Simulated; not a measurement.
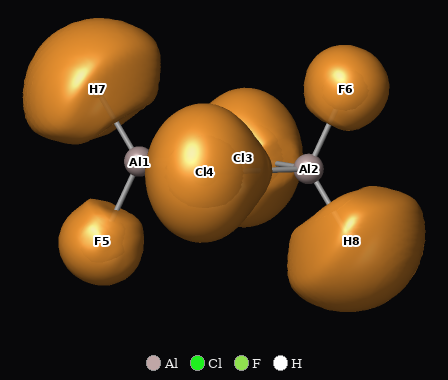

Figure. Al₂Cl₂F₂H₂. Isosurface of the ELF at 0.75 (orange), seen at a tilt. Core shells and regions of very low density are left out.

Geometry: PBE0-D4/def2-SVP.

Theory: isolated molecule in a Gaussian basis; Kohn-Sham density functional theory, functional PBE0.

Input

```
crystal:
  periodic: [false, false, false]
  atoms:
    - {symbol: Al, position_ang: [-0.994328, 1.450362, -0.271776]}
    - {symbol: Al, position_ang: [-1.642145, -0.994478, -2.279018]}
    - {symbol: Cl, position_ang: [-2.909737, 0.565723, -1.173205]}
    - {symbol: Cl, position_ang: [0.273092, -0.111182, -1.375929]}
    - {symbol: F, position_ang: [-0.984490, 1.015406, 1.331461]}
    - {symbol: F, position_ang: [-1.651044, -0.557438, -3.881699]}
    - {symbol: H, position_ang: [-0.717183, 2.903608, -0.774286]}
    - {symbol: H, position_ang: [-1.919389, -2.448410, -1.778544]}
basis:
  gaussian:
    orbitals: def2-SVPD
hamiltonian:
  xc: {name: PBE0}
output: {forces: true, orbitals: {seedname: orbitals}}
```

Launched as:

```sh
dft run input.yaml --threads 2 --pin off --max-ram 5220MiB --events-out events.jsonl --progress --plain --runs-dir runs
```

Q: Where are the electrons localised?

A: The surface consists of two regions around hydrogen nuclei, two regions on Cl in which the atom's valence shell and bonds are merged and two regions wrapped around F (the valence shell of each).

Values along some short contacts:
Al–F (1.66 Å): the ELF peaks at about 0.85 in the valence shell of F, 0.5 Å from its nucleus, and is about 0.30 at the midpoint. Al–Cl (2.29 Å): the ELF peaks at about 0.90 in the valence shell of Cl, 0.9 Å from its nucleus, and is about 0.85 at the midpoint.

Cost: the run behind this (8 atoms in its input) took 5.4 s of wall time on 2 threads of Arm Neoverse V2. The host was shared, so the time is rough. The program was a development build.
